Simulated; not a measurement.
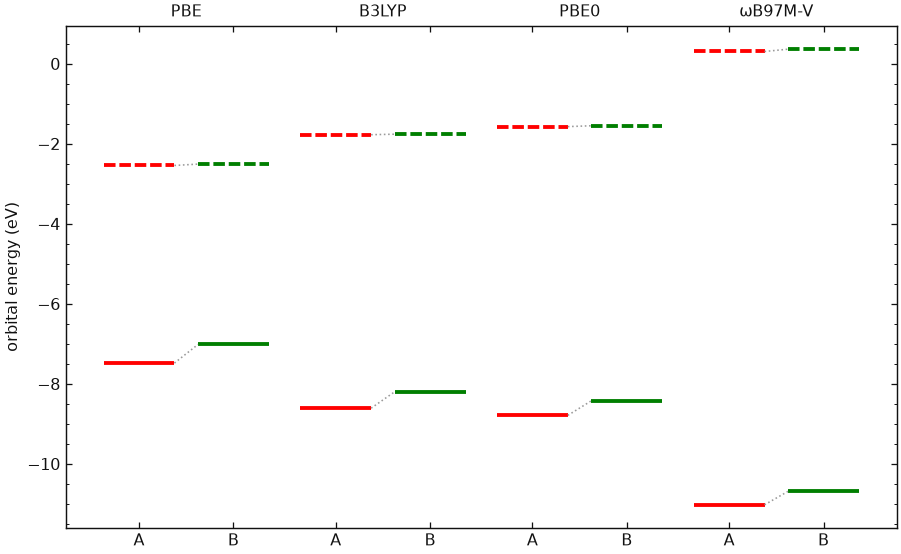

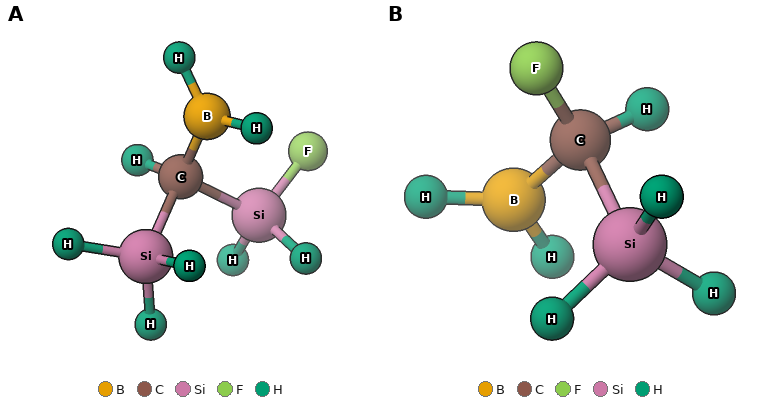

One change: A, CH₈BFSi₂ (SMILES B[C@H]([SiH3])[SiH2]F), becomes B, CH₆BFSi (SMILES B[C@@H](F)[SiH3]). SiH₂F (bound through Si) on C is replaced by F. HOMO (solid) and LUMO (dashed) computed in def2-TZVPP at PBE0-D4/def2-TZVP geometries, both minima by their frequencies, gas phase. Empty levels above zero depend strongly on the basis.

**What does the change do to HOMO and LUMO?**

PBE: the HOMO rises by 0.47 eV, the LUMO rises by 0.03 eV, and the separation goes from 4.94 to 4.51 eV. B3LYP: the HOMO rises by 0.41 eV, the LUMO hardly moves, and the separation goes from 6.83 to 6.44 eV. PBE0: the HOMO rises by 0.37 eV, the LUMO rises by 0.02 eV, and the separation goes from 7.22 to 6.87 eV. ωB97M-V: the HOMO rises by 0.34 eV, the LUMO rises by 0.06 eV, and the separation goes from 11.33 to 11.05 eV.

**Do the functionals agree on the effect?**

They agree on the direction for both levels; the HOMO shift lies between 0.34 and 0.47 eV and the LUMO shift between 0.01 and 0.06 eV, while the separations themselves differ by up to 6.5 eV between functionals.

Known limits of this run: one conformer of each flexible molecule.
